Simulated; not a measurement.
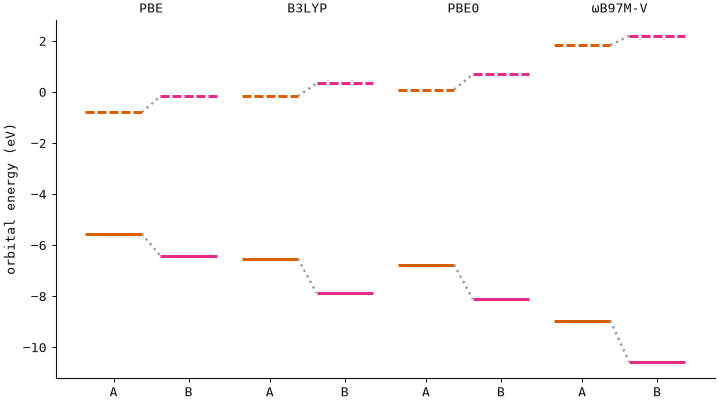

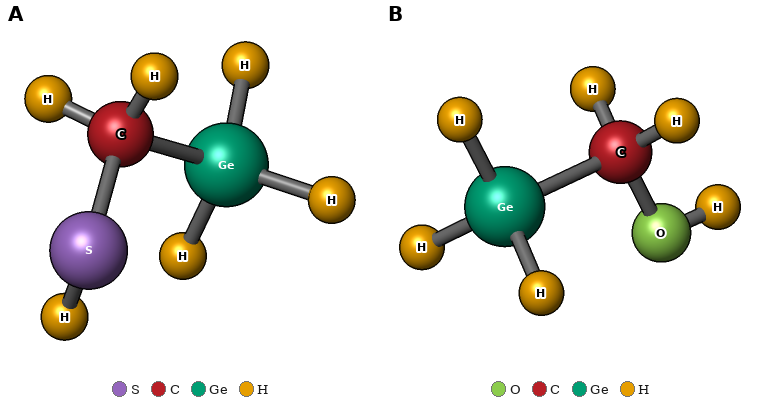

One change: A, CH₆GeS (SMILES S[CH2][GeH3]), becomes B, CH₆GeO (SMILES O[CH2][GeH3]). SH on C is replaced by OH. HOMO (solid) and LUMO (dashed) computed in def2-TZVPP at PBE0-D4/def2-TZVP geometries, both minima by their frequencies, gas phase. Empty levels above zero depend strongly on the basis.

**What does the change do to HOMO and LUMO?**

PBE: the HOMO falls by 0.87 eV, the LUMO rises by 0.62 eV, and the separation goes from 4.76 to 6.25 eV. B3LYP: the HOMO falls by 1.34 eV, the LUMO rises by 0.51 eV, and the separation goes from 6.37 to 8.22 eV. PBE0: the HOMO falls by 1.36 eV, the LUMO rises by 0.60 eV, and the separation goes from 6.85 to 8.81 eV. ωB97M-V: the HOMO falls by 1.61 eV, the LUMO rises by 0.36 eV, and the separation goes from 10.79 to 12.76 eV.

**Do the functionals agree on the effect?**

They agree on the direction for both levels; the HOMO shift lies between −1.61 and −0.87 eV and the LUMO shift between 0.36 and 0.62 eV, while the separations themselves differ by up to 6.5 eV between functionals.
